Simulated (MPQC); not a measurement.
# SbH3 (stibine): levels of theory compared

Wanted: a comparison of 4 runs (HF/STO-3G, HF/3-21G, PBE0/STO-3G, BLYP/3-21G) of SbH3 (stibine). 

Program for the calculation: MPQC 2.3.1.

3 further runs of the same task are left out: 3 set aside as unsound or not needed.

## (1) The structure to begin with

SbH3: 4 atoms, total charge 0, spin state singlet. SMILES: `[SbH3]`. The coordinates come from a PBE0-D4/def2-TZVP relaxation.

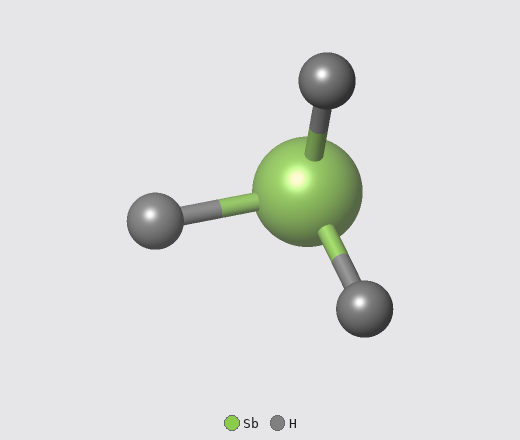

Viewed from a chosen angle; antimony green, hydrogen grey.

## (2) Energy and forces at HF/STO-3G (run 1)

The input, mol.in:

```
% H3Sb
molecule<Molecule>: (
  symmetry = c1
  unit = angstrom
  { atoms geometry } = {
    Sb [ 0.456300 -0.309800 -0.464500 ]
    H  [ 0.843900 0.072200 1.153900 ]
    H  [ -1.039100 -0.984400 0.008900 ]
    H  [ -0.261000 1.221900 -0.698300 ]
  }
)
basis<GaussianBasisSet>: (
  name = "STO-3G"
  molecule = $:molecule
  basisdir = "."
  puream = yes
)
mpqc: (
  checkpoint = no
  savestate = no
  restart = no
  do_energy = yes
  do_gradient = yes
  optimize = no
  mole<CLHF>: (
    molecule = $:molecule
    basis = $:basis
    total_charge = 0
    memory = 1000000000
    print_evals = yes
    maxiter = 120
    value_accuracy = 1e-08
  )
)
```

The basis set STO-3G is read from a file made from the Basis Set Exchange's data (not shown).

Run with:

```console
$ mpqc mol.in > mol.out
```

What it wrote:

```text
MPQC: Massively Parallel Quantum Chemistry
[...]
  CLSCF::init: total charge = 0
[...]
  nbasis = 30
[...]
  iter     1 energy = -6252.8534139443 delta = 6.16771e-01
[...]
  LUMO is    28   A =   0.342508
  total scf energy = -6253.0782324103
[...]
Value of the MolecularEnergy: -6253.0782324103
  Gradient of the MolecularEnergy:
      1    0.0319537237
      2   -0.0216835858
      3   -0.0325345495
      4    0.0019612778
      5    0.0068367843
      6    0.0234979145
      7   -0.0218883031
      8   -0.0065459923
      9    0.0089985375
     10   -0.0120266984
     11    0.0213927938
     12    0.0000380975
[...]
      symmetry = c1
[...]
```

Wall time 0.3 s (1 thread of Arm Neoverse V2, shared host).

## (3) Energy and gradient at HF/3-21G (run 2)

The input, mol.in:

```
% H3Sb
molecule<Molecule>: (
   symmetry = c1
   unit = angstrom
   { atoms geometry } = {
      Sb [ 0.456300 -0.309800 -0.464500 ]
      H  [ 0.843900 0.072200 1.153900 ]
      H  [ -1.039100 -0.984400 0.008900 ]
      H  [ -0.261000 1.221900 -0.698300 ]
   }
)
basis<GaussianBasisSet>: (
   name = "3-21G"
   molecule = $:molecule
   basisdir = "."
   puream = yes
)
mpqc: (
   checkpoint = no
   savestate = no
   restart = no
   do_energy = yes
   do_gradient = yes
   optimize = no
   mole<CLHF>: (
      molecule = $:molecule
      basis = $:basis
      total_charge = 0
      memory = 1000000000
      print_evals = yes
      maxiter = 120
      value_accuracy = 1e-08
   )
)
```

The basis set 3-21G is read from a file made from the Basis Set Exchange's data (not shown).

Run with:

```console
$ mpqc mol.in > mol.out
```

What it wrote:

```text
MPQC: Massively Parallel Quantum Chemistry
[...]
  CLSCF::init: total charge = 0
[...]
  nbasis = 37
[...]
  iter     1 energy = -6285.7865865716 delta = 4.85006e-01
[...]
  LUMO is    28   A =   0.115567
  total scf energy = -6287.3594765141
[...]
Value of the MolecularEnergy: -6287.3594765141
  Gradient of the MolecularEnergy:
      1   -0.0014895570
      2    0.0010208252
      3    0.0015123434
      4   -0.0043331729
      5   -0.0001877655
      6   -0.0053480099
      7    0.0047942859
      8    0.0049338202
      9    0.0002048966
     10    0.0010284440
     11   -0.0057668798
     12    0.0036307699
[...]
      symmetry = c1
[...]
```

Run time: 0.58 s. Hardware: 1 thread of Arm Neoverse V2, shared host.

Run 3 isn't shown in full; the table further down has it.

## (4) Energy and gradient at BLYP/3-21G (run 4)

The input, job.in:

```
% emacs should use -*- KeyVal -*- mode
molecule<Molecule>: (
    symmetry = c1
    unit = angstrom
    { atoms geometry } = {
        Sb [ 0.456300 -0.309800 -0.464500 ]
        H  [ 0.843900 0.072200 1.153900 ]
        H  [ -1.039100 -0.984400 0.008900 ]
        H  [ -0.261000 1.221900 -0.698300 ]
    }
)
basis<GaussianBasisSet>: (
    name = "3-21G"
    molecule = $:molecule
    basisdir = "."
    puream = yes
)
mpqc: (
    checkpoint = no
    savestate = no
    restart = no
    do_energy = yes
    do_gradient = yes
    optimize = no
    mole<CLKS>: (
        molecule = $:molecule
        basis = $:basis
        total_charge = 0
        memory = 1000000000
        print_evals = yes
        maxiter = 120
        value_accuracy = 1e-08
        functional<StdDenFunctional>: ( name = "BLYP" )
        integrator<RadialAngularIntegrator>: ( grid = xfine )
    )
)
```

The basis set 3-21G is read from a file made from the Basis Set Exchange's data (not shown).

Run with:

```console
$ mpqc -o job.out job.in
```

What it wrote:

```text
MPQC: Massively Parallel Quantum Chemistry
[...]
  CLSCF::init: total charge = 0
[...]
  nbasis = 37
[...]
  WARNING: BeckeIntegrationWeight usually uses the atomic maximum
           probability radius, however this is not available for
[...]
  Integrated electron density error = 0.000160813014
  iter     1 energy = -6288.6652245081 delta = 4.85006e-01
[...]
  Integrated electron density error = -0.000000018466
  iter     9 energy = -6290.0165973192 delta = 2.21919e-06
  Integrated electron density error = -0.000000018456
  iter    10 energy = -6290.0165973189 delta = 3.57091e-07
  Integrated electron density error = -0.000000018454
  iter    11 energy = -6290.0165973189 delta = 3.21740e-08
[...]
  LUMO is    28   A =  -0.015242
  total scf energy = -6290.0165973189
[...]
  Integrated electron density error = -0.000000020226
  Total Gradient:
[...]
Value of the MolecularEnergy: -6290.0165973189
  Gradient of the MolecularEnergy:
      1   -0.0168088215
      2    0.0114214212
      3    0.0171081466
      4   -0.0035197031
      5   -0.0035205976
      6   -0.0148531892
      7    0.0137243100
      8    0.0061552956
      9   -0.0043650278
     10    0.0066042145
     11   -0.0140561191
     12    0.0021100704
[...]
        symmetry = c1
[...]
```

It took 7.5 s on 1 thread of Arm Neoverse V2, shared host.

## (5) Overview of the runs

```tsv
run	level	integration grid	energy (Eh)	HOMO energy (eV)	LUMO energy (eV)	HOMO–LUMO gap (eV)	wall time
1	HF/STO-3G	–	-6253.078232	-6.85	9.32	16.17	0.3 s
2	HF/3-21G	–	-6287.359477	-9.54	3.14	12.69	0.58 s
3	PBE0/STO-3G	xfine	-6254.922874	-4.52	4.92	9.44	5.7 s
4	BLYP/3-21G	xfine	-6290.016597	-5.94	-0.41	5.53	7.5 s
```

## (6) Outcome

| quantity | value |
| --- | --- |
| run 4: total energy | -6290.01660 Eh |
| run 4: HOMO energy | -5.94 eV |
| run 4: LUMO energy | -0.41 eV |
| run 4: HOMO–LUMO gap | 5.53 eV |
| run 4: largest force on an atom | 1.366 eV/Å |

What this shows: The HOMO–LUMO gap runs from 5.53 eV (BLYP/3-21G) to 16.17 eV (HF/STO-3G). The two ends differ in method and basis. Totals of different functionals can't be ranked against each other. In runs 1, 3 the basis is minimal, so the values are rough. In runs 1, 2, 3, 4 relativity is left out where basis or elements ask for it. All runs together took 14 s, the longest 7.5 s.
